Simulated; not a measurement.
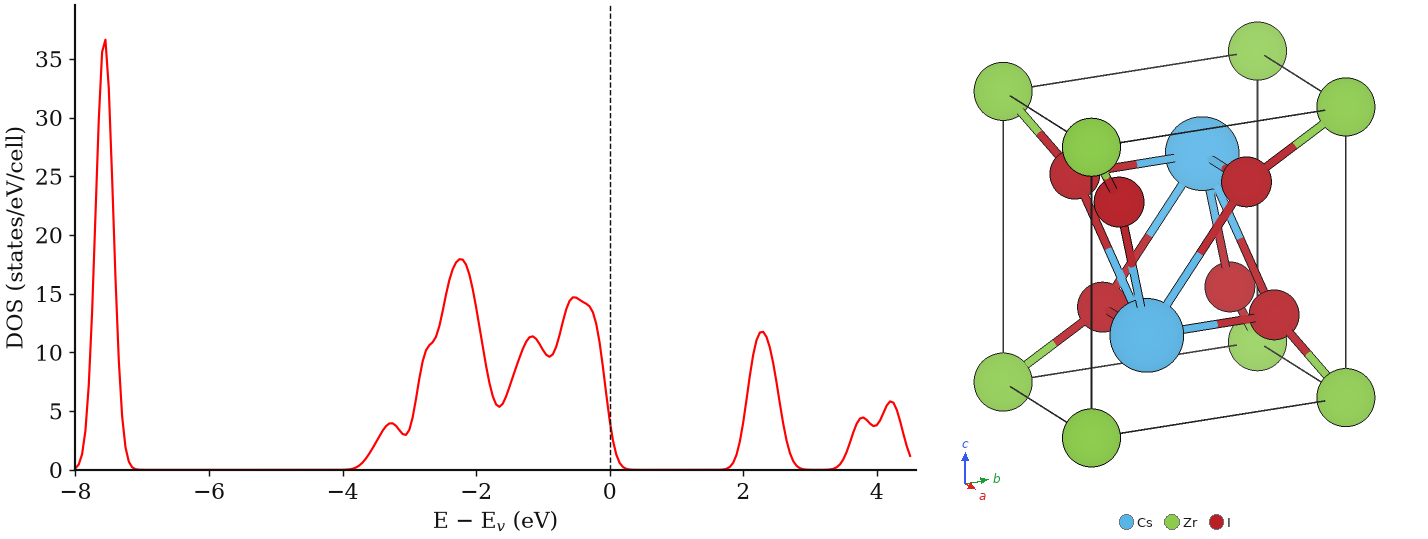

Density of states, beside the structure. Energies are counted from the top of the valence band. The curve is built from the levels of the k mesh with Gaussians 0.3 eV wide, which also blur the band edges.

Calculation on Cs₂ZrI₆, space group P-3m1 (No. 164), 9 atoms in the cell, K2TiF6-164 type type.

Level of theory: DFT, r2SCAN+rVV10, plane waves, PAW, no spin polarisation, 6×6×4 k mesh.

Q: Metal or insulator, going by the density of states?

A: There is a gap; over the k points computed it is 2.03 eV (direct among those points).

Q: How wide is the upper valence band?

A: The upper group of valence states starts about 3.7 eV under the valence-band top, with a gap beneath it; it holds about 36 electrons a cell.

Q: Where is the tallest peak of the filled states in the window?

A: Within the window shown, the tallest peak of the filled states lies 7.6 eV under the valence-band top, at about 37 states per eV and cell.

Spin-orbit coupling is left out, which matters for I.

Run time: the r2SCAN+rVV10 single point behind this (9 atoms in its input) needed 37 s on 4 threads of Arm Neoverse V2. The command was `dft run input.yaml --threads 4 --pin off --max-ram 4608MiB --backend cpu --events-out ev --progress --plain --runs-dir out`. The host was shared, so the time is rough. The program was a development build.
